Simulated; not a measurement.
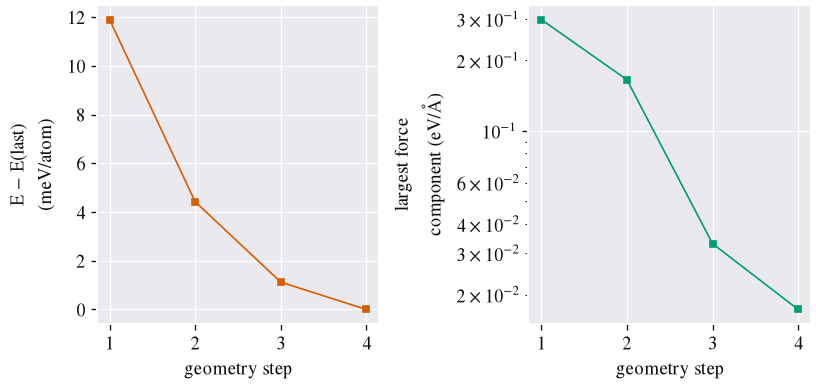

History of a geometry optimisation. The run: CmP₂ (P-3m1, 3 atoms in the cell), by the program, DFT PBE+U, scalar-relativistic, plane waves, PAW; cutoff 420 eV, 8×8×4 k-mesh, Gaussian smearing of 0.05 eV, collinear spins, U = 4 eV on Cm f. The volume is held, while cell shape and atoms may move. A closing SCF on a freshly chosen basis isn't drawn.

The optimisation met its thresholds at geometry 4, counting the start as the first. The energy fell by about 12 meV/atom from the first step to the last. The largest force component goes from about 0.3 eV/Å at the start to 0.017 eV/Å at the end. The cell changes shape at fixed volume (not drawn): a, b and c change by +2 %, +2 % and −3 %.

The electronic state followed here needn't be the lowest one.

Run time: the PBE+U fixed-volume relaxation behind this (3 atoms in its input) took 15 s of wall time on 2 threads (processor not recorded). The program was a development build.
